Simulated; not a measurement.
**Molecular dynamics of CH$_{5}$ClN$_{2}$Si**

- system: CH$_{5}$ClN$_{2}$Si, SMILES NC(Cl)=N[SiH3]
- method: RKS PBE, rpa/6-31G*

The geometry comes from this level: PBE0-D4/def2-TZVP.

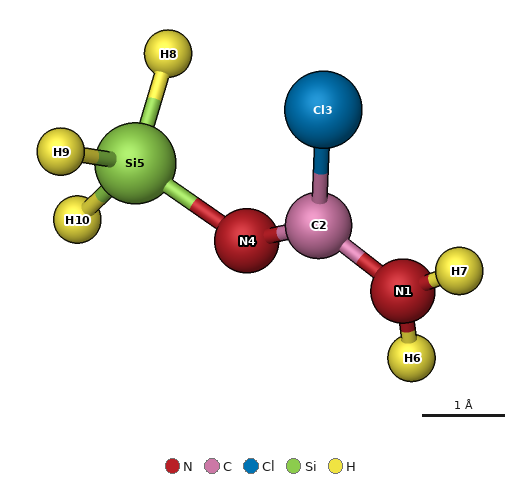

Fig. 1: The input geometry (ball-and-stick view, seen at a tilt; atoms are numbered from 1 in the order of the input). Bond lengths as drawn: C–Cl 1.80 Å, C–N 1.24 to 1.34 Å, H–N 1.00 Å, H–Si 1.48 to 1.49 Å and N–Si 1.72 Å.

Input file
```yaml
crystal:
  periodic: [false, false, false]
  atoms:
    - {symbol: N, position_ang: [-1.128547, 1.620855, 0.823100]}
    - {symbol: C, position_ang: [-0.561604, 0.459005, 0.453440]}
    - {symbol: Cl, position_ang: [-1.355231, -0.900312, 1.320715]}
    - {symbol: N, position_ang: [0.373016, 0.318927, -0.355725]}
    - {symbol: Si, position_ang: [1.178366, -1.106467, -0.891544]}
    - {symbol: H, position_ang: [-0.799166, 2.463774, 0.387087]}
    - {symbol: H, position_ang: [-1.908482, 1.642206, 1.451047]}
    - {symbol: H, position_ang: [0.232858, -2.043095, -1.556979]}
    - {symbol: H, position_ang: [1.837617, -1.810785, 0.241265]}
    - {symbol: H, position_ang: [2.214274, -0.695107, -1.869405]}
basis:
  gaussian: {orbitals: "6-31G*"}
hamiltonian: {xc: {name: PBE}}
correlation: {method: rpa}
md: {timestep: 2 fs, n_steps: 20, ensemble: nve, temperature: 500, initial_velocities: maxwell_boltzmann, seed: 397}
```

Launch command:
```bash
dft run in.yaml --threads 4 --pin off --events-out ev --progress --plain --max-ram 10444MiB
```

The program's output
```
Error: forces are implemented only for Hartree–Fock and Kohn–Sham states of molecules, for MP2, coupled cluster and FCI on these and for active spaces without a correction or with SC-NEVPT2: ask for no forces
```

Outcome

- outcome: refused by the program
- hardware: 4 threads of AMD EPYC, 23 GiB of memory available, shared host

Diagnosis

The program refused the input: “forces are implemented only for Hartree–Fock and Kohn–Sham states of molecules, for MP2, coupled cluster and FCI on these and for active spaces without a correction or with SC-NEVPT2: ask for no forces”

Cost: the run behind this (10 atoms in its input) lasted 0.05 s of wall time on 4 threads of AMD EPYC 7B13. The machine was shared, so the time is rough. The program was a development build.
